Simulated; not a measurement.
A series of calculations on SiN2H6S

## 1. Relaxation

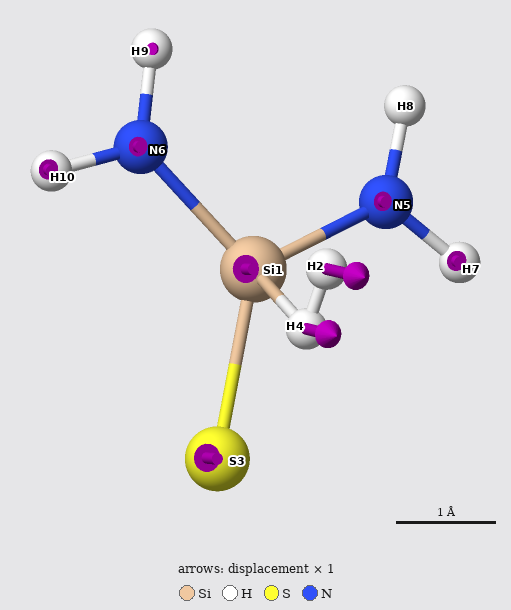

This is a relaxation of SiN₂H₆S (started from a transition state, displaced along its imaginary mode). The starting structure is drawn; purple arrows show the displacements, at their true length. The two geometries are superimposed by the best rigid fit.

The picture is a ball-and-stick view, seen at a tilt.

Computed with RKS PBE0-D4/def2-TZVP. Settings: force threshold 0.005 eV/Å; at most 200 steps.

Which element moves most?

Hydrogen: up to 1.06 Å, against 0.52 Å for sulfur.

Describe the change and its energy.

Over 16 accepted moves (17 points after the start) the energy falls by 0.906 eV. The largest force component goes from 5.3 to 0.0015 eV/Å. The line search rejected the trial step at point 14 of the run, counted from 0. The largest move after the best rigid fit is that of H2, 1.06 Å. Largest moves by element: H 1.06 Å, S 0.52 Å, Si 0.44 Å, N 0.20 Å. Some distances before and after: Si1–H2 1.930 → 3.427 Å, Si1–H4 1.807 → 3.064 Å, H2–H4 0.659 → 0.748 Å, Si1–N5 1.696 → 1.680 Å. Bond angles that change, for instance: Si1–N5–H8 128.3° → 126.0°. The run took of the order of 2.2 core-minutes on a shared host.

## 2. Relaxation

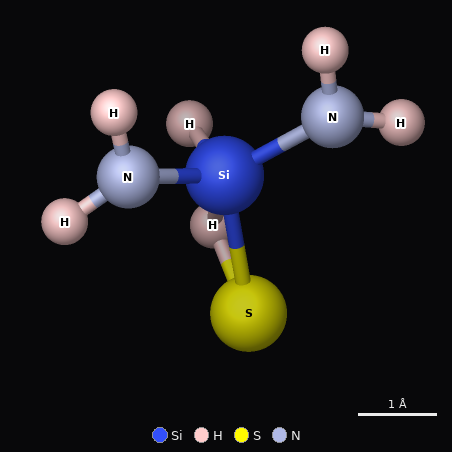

This is the input geometry for a relaxation of SiN₂H₆S (started from a transition state, displaced along its imaginary mode). A ball-and-stick model, seen from a free direction.

Method: RKS PBE0-D4/def2-TZVP.

Input
```yaml
crystal:
  periodic: [false, false, false]
  atoms:
    - {symbol: Si, position_ang: [-0.121427, -0.007763, -0.217762]}
    - {symbol: H, position_ang: [0.620238, -0.709191, -1.291727]}
    - {symbol: S, position_ang: [-1.689434, 0.357405, -1.532698]}
    - {symbol: H, position_ang: [-0.567938, -0.309445, -1.892957]}
    - {symbol: N, position_ang: [0.732660, 1.356520, 0.343400]}
    - {symbol: N, position_ang: [-0.455298, -1.045801, 1.092479]}
    - {symbol: H, position_ang: [0.841149, 2.162868, -0.246677]}
    - {symbol: H, position_ang: [1.491562, 1.237387, 0.992990]}
    - {symbol: H, position_ang: [0.265410, -1.247002, 1.765183]}
    - {symbol: H, position_ang: [-1.117123, -1.794778, 0.987668]}
basis:
  gaussian: {orbitals: def2-TZVP}
hamiltonian: {xc: pbe0, dispersion: d4}
relax: {f_tol: 0.005, max_steps: 200}
```

Predict the outcome.

The energy falls by 1.231 eV in 19 geometry steps. Largest force component: 1.9 eV/Å at the start, 0.0027 eV/Å at the end. The atom that moves furthest after the best rigid fit is H8 (1.14 Å). By element the largest moves are H 1.14 Å, S 0.38 Å, N 0.28 Å, Si 0.27 Å. Near-neighbour distances that change, for instance: Si1–H4 1.760 → 2.613 Å, Si1–S3 2.079 → 2.150 Å, S3–H4 1.354 → 1.343 Å, Si1–H2 1.482 → 1.488 Å. Among the angles between lasting bonds that change: Si1–S3–H4 57.1° → 94.0°, H2–Si1–S3 90.1° → 106.0°, S3–Si1–N6 116.5° → 102.0°. Among other motions, groups turn about Si1–S3 by about 30°. The run took of the order of 2.5 core-minutes on a shared host.

Step by step:

```csv
step,"E − E(0), eV","largest force component, eV/Å"
0,0.0000,1.9410
1,-0.4780,1.1490
2,-0.7441,1.2850
3,-0.9266,0.8778
4,-1.0298,0.3983
5,-1.0459,0.3402
6,-1.0535,0.1246
7,-1.0576,0.2027
8,-1.0725,0.3467
9,-1.0833,1.2620
10,-1.1623,0.3305
11,-1.1684,0.4883
12,-1.1801,0.8268
13,-1.2151,0.4387
14,-1.2276,0.0998
15,-1.2294,0.0788
16,-1.2304,0.0454
17,-1.2306,0.0106
18,-1.2306,0.0060
19,-1.2307,0.0027
```

The structure at the end:

```xyz
10

Si    0.0950   -0.1644   -0.2387
H     1.0157   -0.7592   -1.2456
S    -1.7817    0.1253   -1.2481
H    -1.2184    0.2400   -2.4614
N     0.9503    1.1846    0.3640
N    -0.3722   -1.0794    1.1201
H     1.5956    1.6700   -0.2377
H     0.5119    1.8148    1.0172
H     0.2707   -1.2287    1.8799
H    -1.0672   -1.8029    1.0503
```

The end point in the same view:

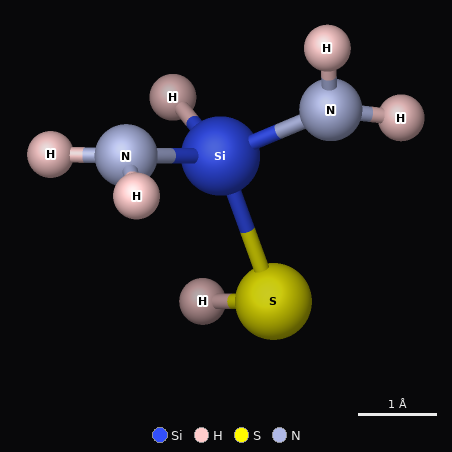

## 3. Reaction

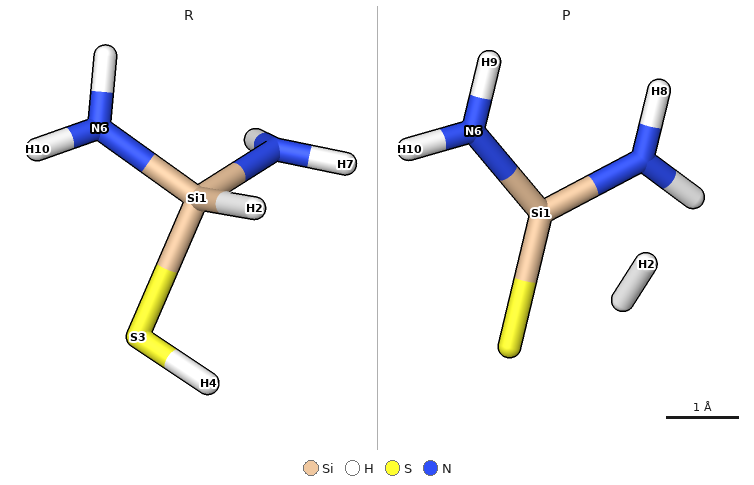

Reactant (R) and product (P) of one elementary step of SiN₂H₆S. A stick model, seen at a tilt.

Stationary points at PBE0-D4/def2-TZVP, single-point energies with CCSD(T)/CBS, PBE0-D4, wB97X-V (def2-TZVPP where no basis is named). The energies are electronic, without zero-point or thermal terms, and both ends are the minima reached downhill from the saddle, with any fragments still in contact. CCSD(T)/CBS stands for a frozen-core estimate: MP2 correlation extrapolated from def2-TZVPP and def2-QZVPP, CCSD(T) minus MP2 from the smaller set.

> Predict the saddle point between them and the barrier.

Counted by bonded pieces, R holds SiH₆SN₂ and P holds H₂ + SiH₄SN₂. From R over the saddle to P, a bond forms: H–H (2.73 → 1.02 → 0.75 Å). Bonds break: H–Si (1.49 → 1.71 → 3.43 Å), H–S (1.34 → 1.75 → 3.30 Å). The saddle has one imaginary mode, 1165i cm⁻¹. With CCSD(T)/CBS the barrier is 1.91 eV from R and 1.15 eV from P, and P lies 0.76 eV above R.

```csv
level,barrier from R (eV),barrier from P (eV),P less R (eV)
CCSD(T)/CBS,1.91,1.15,0.76
PBE0-D4,1.75,0.95,0.80
wB97X-V,1.98,1.14,0.84
```

Against CCSD(T)/CBS, wB97X-V comes closest on the barrier from R (+0.07 eV) and PBE0-D4 misses most (−0.16 eV).

The saddle point in the same view, with dashed sticks for the bonds that form or break:

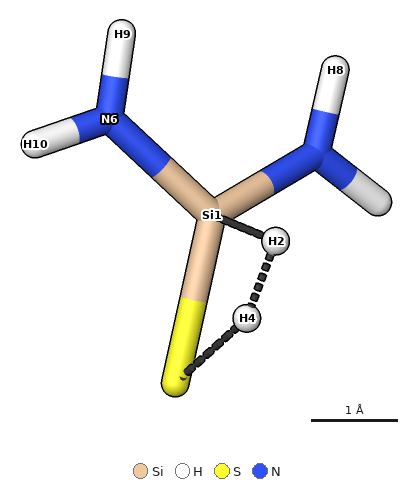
